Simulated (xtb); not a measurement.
**CH2BClF2O (SMILES OC(Cl)B(F)F): GFN2-xTB (GBSA thf, surface grid extreme)**

Wanted: a structure relaxation of CH2BClF2O. 

The calculation is run with xtb 6.7.1 later snapshot.

1 further run of the same task is left out (set aside as unsound or not needed).

**1. The structure to begin with**

The species is CH2BClF2O (8 atoms), meant as a singlet with charge 0. SMILES: `OC(Cl)B(F)F`. Geometry: optimised at GFN2-xTB. This is one conformer, not always the lowest. The run starts from this shape.

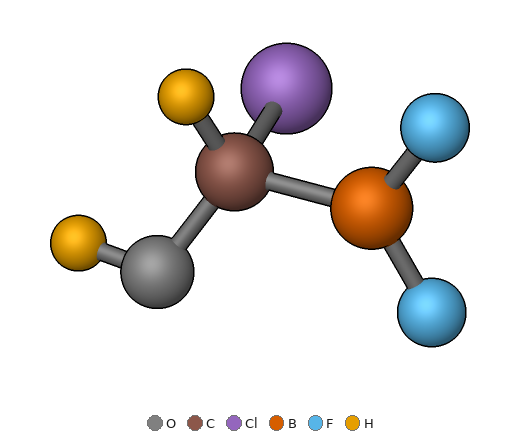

Viewed from a chosen angle; oxygen grey, carbon brown, chlorine purple, boron orange, fluorine blue, hydrogen amber.

**2. A structure relaxation at GFN2-xTB (GBSA thf, surface grid extreme)**

File xcontrol:

```
$gbsa
   gbsagrid=extreme
$end
```

File start.xyz:

```xyz
8
start
O      1.213390    -0.629680    -0.673354
C      0.327346    -0.163203     0.255060
Cl    -0.837130    -1.509830     0.780460
B     -0.761617     0.871306    -0.287461
F     -1.208177     0.873824    -1.513815
F     -1.335441     1.722060     0.531182
H      1.800056    -1.297008    -0.290192
H      0.801565     0.132531     1.198119
```

The run is started by

```bash
$ xtb start.xyz --gbsa thf --opt -I xcontrol --parallel 1 | tee out.txt
```

What it wrote:

```text
* xtb version 6.7.1
[...]
      * Solvation model:               GBSA
        Solvent                        thf
[...]
        Solvent mass                       7.2106E+01 g/mol
[...]
          :  # basis functions                  32          :
[...]
          :  # electrons                        36          :
[...]
          :  Hamiltonian                  GFN2-xTB          :
[...]
          :  net charge                          0          :
          :  unpaired electrons                  0          :
[...]
   *** convergence criteria satisfied after 15 iterations ***
[...]
   *** GEOMETRY OPTIMIZATION CONVERGED AFTER 8 ITERATIONS ***
[...]
   *** convergence criteria satisfied after 3 iterations ***
[...]
         ::                     SUMMARY                     ::
         :::::::::::::::::::::::::::::::::::::::::::::::::::::
         :: total energy             -22.568627583602 Eh    ::
         :: w/o Gsasa/hb/shift       -22.559064675485 Eh    ::
         :: gradient norm              0.000798480413 Eh/a0 ::
         :: HOMO-LUMO gap              4.758834094379 eV    ::
         ::.................................................::
         :: SCC energy               -22.656600072896 Eh    ::
         :: -> isotropic ES            0.087266950956 Eh    ::
         :: -> anisotropic ES         -0.002570692437 Eh    ::
         :: -> anisotropic XC         -0.006964869429 Eh    ::
         :: -> dispersion             -0.004151066423 Eh    ::
         :: -> Gsolv                  -0.017644884171 Eh    ::
         ::    -> Gelec               -0.008081976054 Eh    ::
         ::    -> Gsasa               -0.005374160989 Eh    ::
         ::    -> Ghb                 -0.007588112185 Eh    ::
         ::    -> Gshift               0.003399365057 Eh    ::
[...]
        18        2.0000           -0.4322956             -11.7634 (HOMO)
        19                         -0.2574117              -7.0045 (LUMO)
[...]
     #   Z          covCN         q      C6AA      α(0)
     1   8          1.662    -0.408    21.002     6.187
     2   6          3.543     0.103    19.876     6.530
     3  17          1.091    -0.222   106.188    15.765
     4   5          2.563     0.533    14.998     6.627
     5   9          0.723    -0.250    11.777     4.053
     6   9          0.723    -0.265    11.935     4.080
     7   1          0.804     0.412     0.463     1.069
     8   1          0.924     0.098     1.806     2.101
[...]
     #   Z sym  total        # sym  WBO       # sym  WBO       # sym  WBO
 ---------------------------------------------------------------------------
     1   8      2.086 --     2      1.153     7      0.812
     2   6      3.890 --     1      1.153     4      0.963     8      0.958
                             3      0.769
     3  17      1.055 --     2      0.769     4      0.150
     4   5      3.280 --     5      1.083     6      1.062     2      0.963
                             3      0.150
     5   9      1.182 --     4      1.083
     6   9      1.160 --     4      1.062
     7   1      0.830 --     1      0.812
     8   1      0.990 --     2      0.958
 ---------------------------------------------------------------------------
[...]
molecular dipole:
                 x           y           z       tot (Debye)
 q only:        1.650      -0.276       0.409
   full:        1.428      -0.351       0.560       4.000
molecular quadrupole (traceless):
[...]
          | TOTAL ENERGY              -22.568627583602 Eh   |
          | GRADIENT NORM               0.000798480413 Eh/α |
          | HOMO-LUMO GAP               4.758834094379 eV   |
           -------------------------------------------------
[...]
```

Standard error:

```text
normal termination of xtb
```

It also wrote xtbopt.xyz:

```text
8
 energy: -22.568627583602 gnorm: 0.000798480413 xtb: 6.7.1
O            1.21968974884046       -0.66217045277694       -0.67511940851907
C            0.37945062260334       -0.13780891367605        0.23330288129967
Cl          -0.95432754563310       -1.40860807472979        0.74124216513261
B           -0.75206021073529        0.84935820564220       -0.27449903281558
F           -1.24505759488421        0.83116929720642       -1.49300427645388
F           -1.34653741936789        1.68832891852962        0.55254663166529
H            1.87310713249235       -1.26786298786773       -0.28377730547257
H            0.82572726668434        0.10759400767226        1.19930734516353
```

Wall time 0.066 s (1 thread of Arm Neoverse V1, shared host).

Steps, from the record of the run:

```csv
step,energy from the first frame kept (eV)
0,0.0000
1,-0.0069
2,-0.0135
3,-0.0162
4,-0.0184
5,-0.0190
6,-0.0194
7,-0.0195
```

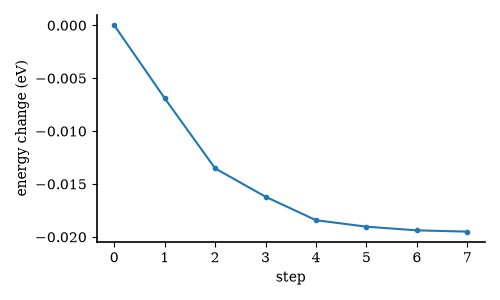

Energy along the run.

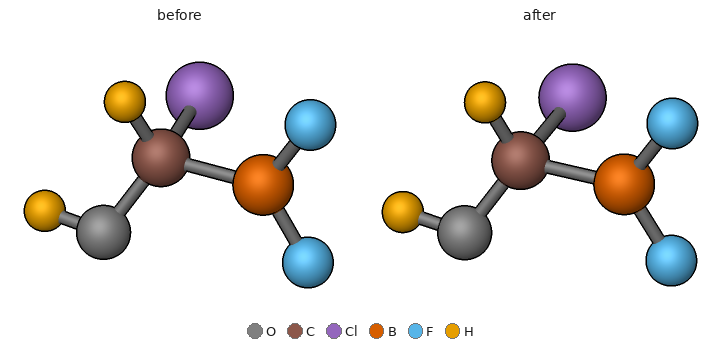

Before and after, at one scale.

After the run. Bond lengths: O1–C2 1.344 Å, C2–Cl3 1.911 Å, C2–B4 1.585 Å, B4–F5 1.315 Å, B4–F6 1.320 Å, O1–H7 0.973 Å, C2–H8 1.092 Å. Angles: O1–C2–Cl3 110.9°, O1–C2–B4 118.2°, Cl3–C2–B4 90.1°, C2–B4–F5 123.8°, C2–B4–F6 121.1°, F5–B4–F6 114.9°, O1–C2–H8 115.5°, Cl3–C2–H8 101.5°, B4–C2–H8 115.8°, C2–O1–H7 113.0°.

**3. Results**

At GFN2-xTB (GBSA thf, surface grid extreme):

| quantity | value |
| --- | --- |
| total energy at the end | -22.56863 Eh |
| dipole moment | 4.00 D |
| HOMO energy | -11.76 eV |
| LUMO energy | -7.00 eV |
| HOMO–LUMO gap | 4.76 eV |
| dispersion energy | -10.90 kJ/mol |
| solvent term in the energy | -46.3 kJ/mol |
| mean polarisability (D4 model) | 46.4 bohr³ |

At the final geometry: Bond lengths: O1–C2 1.344 Å, C2–Cl3 1.911 Å, C2–B4 1.585 Å, B4–F5 1.315 Å, B4–F6 1.320 Å, O1–H7 0.973 Å, C2–H8 1.092 Å. Angles: O1–C2–Cl3 110.9°, O1–C2–B4 118.2°, Cl3–C2–B4 90.1°, C2–B4–F5 123.8°, C2–B4–F6 121.1°, F5–B4–F6 114.9°, O1–C2–H8 115.5°, Cl3–C2–H8 101.5°, B4–C2–H8 115.8°, C2–O1–H7 113.0°. The optimisation took 8 steps and changed the energy by -0.019 eV.
